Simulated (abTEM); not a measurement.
# Diffracted beams against thickness: TiSe along [210]

TiSe (space group P6₃/mmc, No. 194); a = 3.428 Å and c = 6.777 Å. A parallel beam of 300 keV electrons enters along [210]; the intensities behind ever thicker crystals come from a multislice simulation (abTEM), averaged over 3 snapshots of vibrating atoms. Each diffracted beam stands for itself alone; its equivalents by symmetry are as strong.

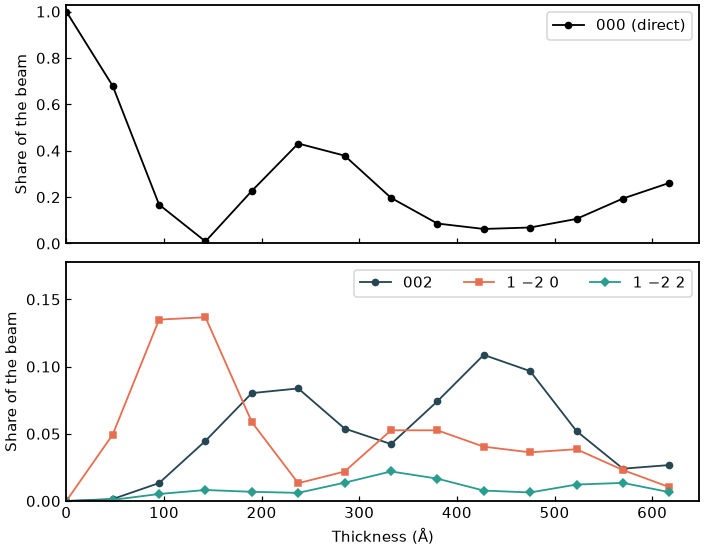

The direct beam falls to 1 % near 142 Å and is back at 43 % near 238 Å. This swing comes from repeated scattering: what leaves the direct beam returns to it further down. The strongest diffracted beam, 1 −2 0, reaches 13.7 % at 142 Å. The points lie 48 Å apart, so quicker swings would not show. The structure is taken as given: this run doesn't tell whether it is the form that the compound takes at room conditions.

Run time: 1.8 min on 1 thread of Arm Neoverse N1, shared host (abTEM, diffraction pattern, TiSe).
